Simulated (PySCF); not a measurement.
# C4H8Cl4OSi: what the fields show

Input

```
{"job": {"kind": "nmr", "xc": "PBE0", "basis": "pcSseg-1"}, "charge": 0, "multiplicity": 1}
C     -2.612445     0.880559     0.442799
O     -1.316809     1.025086    -0.087445
C     -0.423394    -0.050803     0.192461
C     -0.634005    -1.249988    -0.727618
Si     1.237740     0.880502     0.012490
Cl     1.543715     2.014985     1.622077
C      2.740128    -0.371151    -0.066017
Cl     4.287569     0.492710     0.043187
Cl     2.647585    -1.533080     1.276691
Cl     2.723098    -1.273156    -1.592904
H     -2.580893     0.752221     1.531314
H     -3.140767     0.031255    -0.001834
H     -3.144906     1.798802     0.202406
H     -0.574946    -0.376446     1.233815
H     -0.534304    -0.948962    -1.766552
H     -1.622988    -1.679340    -0.582481
H      0.105764    -2.013468    -0.508437
H      1.291101     1.626593    -1.235610
```

Command:

```sh
OMP_NUM_THREADS=1 python probes_run.py task.json out
```

Geometry: GFN2-xTB.

The calculation used PySCF 2.14.0, PBE0/pcSseg-1, SCF density, gas phase, non-relativistic.

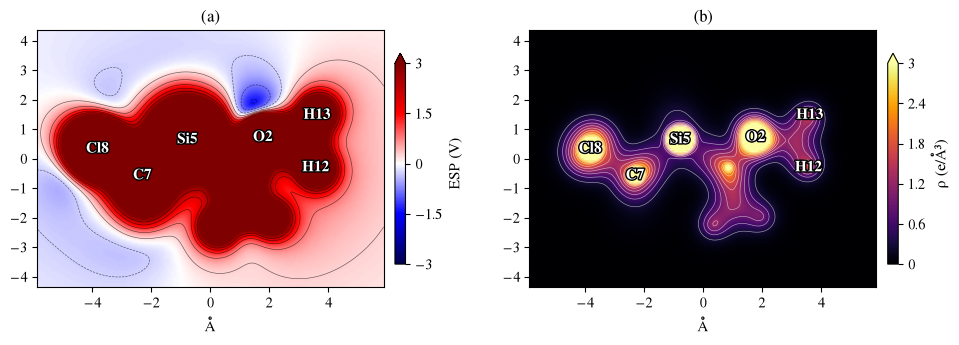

Figure 1. (a) molecular electrostatic potential; (b) electron density on the plane of atoms Si5, C7 and Cl8.

Question: Interpret the plot.

Answer:
- The plane passes through O, Si, C, Cl and H nuclei.
- C–Cl (1.78 Å): ρ at the midpoint is about 1.4 e/Å³.
- C–Si (1.96 Å): the density is about 0.87 e/Å³ at the midpoint.
- In this plane, outside the dense part of the molecule, the potential is most negative (−1.4 V) near O2.

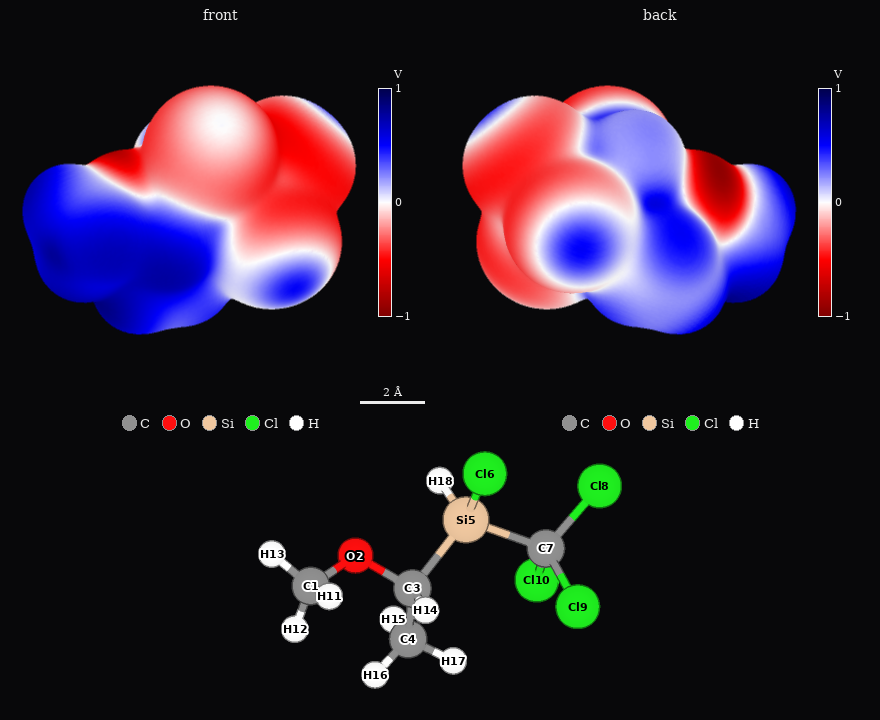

Figure 2. The electrostatic potential painted on the density surface at 0.001 e/bohr³, seen from the front and from behind; the colour scale runs from red (negative) to blue (positive). The bare structure is drawn below in the same view.

Question: Describe the electrostatic potential map.

Answer: The most negative region (about −0.9 V, or −21 kcal/mol for a unit charge) lies over O2, the most positive (about +0.8 V, or +18 kcal/mol for a unit charge) over H12 and H16. Cl8 shows a σ-hole: about +0.4 V, or +9 kcal/mol for a unit charge at the tip opposite its bond, against about −0.4 V, or −9 kcal/mol for a unit charge on its flanks. Cl9 shows a σ-hole: about +0.5 V, or +12 kcal/mol for a unit charge at the tip opposite its bond, against about −0.2 V on its flanks. Cl10 shows a σ-hole: about +0.5 V, or +12 kcal/mol for a unit charge at the tip opposite its bond, against about −0.2 V on its flanks.

Time and hardware: the PBE0/pcSseg-1 NMR shielding run behind this (18 atoms in its input) took 79 s of wall time on one thread of Arm Neoverse V2, with a peak memory of 1.1 GiB. The host was shared, so the time is rough.
